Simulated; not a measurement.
# Layer-resolved density of states of La/Ru(0001)

The density of states of La/Ru(0001), projected onto the atoms of each layer (PBE, 7 × 7 k-points in the plane). Symbols along the top name the layers, the dashed line is the Fermi level. The brightest or darkest 1 % of values share one colour.

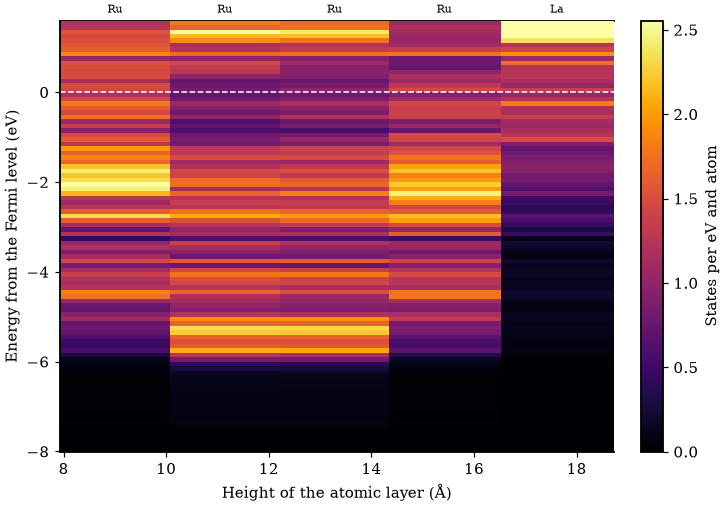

Within 1 eV of the Fermi level the Ru layer at 9.0 Å has the most states, 1.44 per eV and atom, and the Ru layers at 11.1 and 13.3 Å the fewest, 0.97. There is one La atom to 25.3 Å² of surface. La sits on the upper face alone, at bridge sites; whether it would rather sit elsewhere isn't told here. The lower face is bare. Only some of the empty bands were computed, so the map stops below the last of them and may lack states near its top.

Run time: 13 min on 4 threads of Intel Xeon Platinum 8488C (Sapphire Rapids), shared host (relaxation of atoms and DOS, PBE, LaRu16, 17 atoms, k-mesh 7×7×1, cutoff 420 eV).
